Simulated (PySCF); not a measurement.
CH8B2OSi: NMR shielding calculation

The run: NMR shielding calculation of CH8B2OSi. Method and program: GIAO BHandHLYP/6-311G** NMR shielding, non-relativistic, gas phase (PySCF 2.14.0).

The run did not end well. The geometry comes from this level: GFN2-xTB.

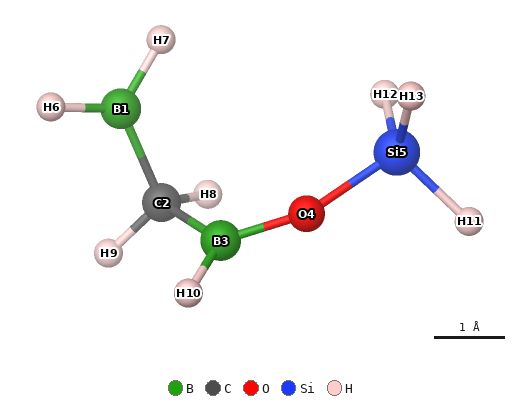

The input geometry (ball-and-stick view, seen at a tilt; atoms are numbered from 1 in the order of the input). Bond lengths as drawn: B–C 1.56 to 1.60 Å, B–H 1.17 to 1.18 Å, B–O 1.32 Å, C–H 1.09 Å, H–Si 1.46 to 1.47 Å and O–Si 1.62 Å.

## Outcome

- outcome: not converged
- total energy: −457.262426 hartree
- HOMO: −9.30 eV
- LUMO: −2.65 eV
- dipole moment: 1.73 D
- hardware: 1 CPU thread, shared host
- wall time: 1.8 s
- peak memory: 0.6 GiB

Some settings of this run were drawn to be unusual or wrong. The run did not converge. At least one of its steps failed, so the values that rest on that step are not results.

## Input file
```
{"job": {"kind": "nmr", "xc": "BHandHLYP", "basis": "6-311G**", "pop": false, "scf": {"max_cycle": 1}}, "charge": 0, "multiplicity": 1}
B     -1.978966     0.410948     0.381902
C     -1.182073    -0.899046     0.112867
B      0.079288    -0.827923     1.098254
O      1.173167    -0.176912     0.764009
Si     2.049138     0.760609    -0.217897
H     -2.771229     0.452924     1.243115
H     -1.762722     1.375938    -0.245430
H     -0.812977    -0.957402    -0.910187
H     -1.752724    -1.796156     0.342280
H      0.052673    -1.351549     2.154207
H      3.235816    -0.047020    -0.494947
H      1.349306     1.099345    -1.459642
H      2.316916     1.956732     0.577964
```

The first line tells a small driver script what to run in PySCF; the rest is the geometry in Å.

Launch command:
```bash
OMP_NUM_THREADS=1 python <driver script> task.json out
```

## The program's output
```
final grid: 99736 points
cycle   1  E = -457.2624261967  dE =  4.000e-01  |g| = 6.809e-01  |ddm| = 2.579e+00
SCF not converged, last energy = -457.2624261967
```

Hardware used: one thread of Arm Neoverse V1. The machine was shared with other jobs.
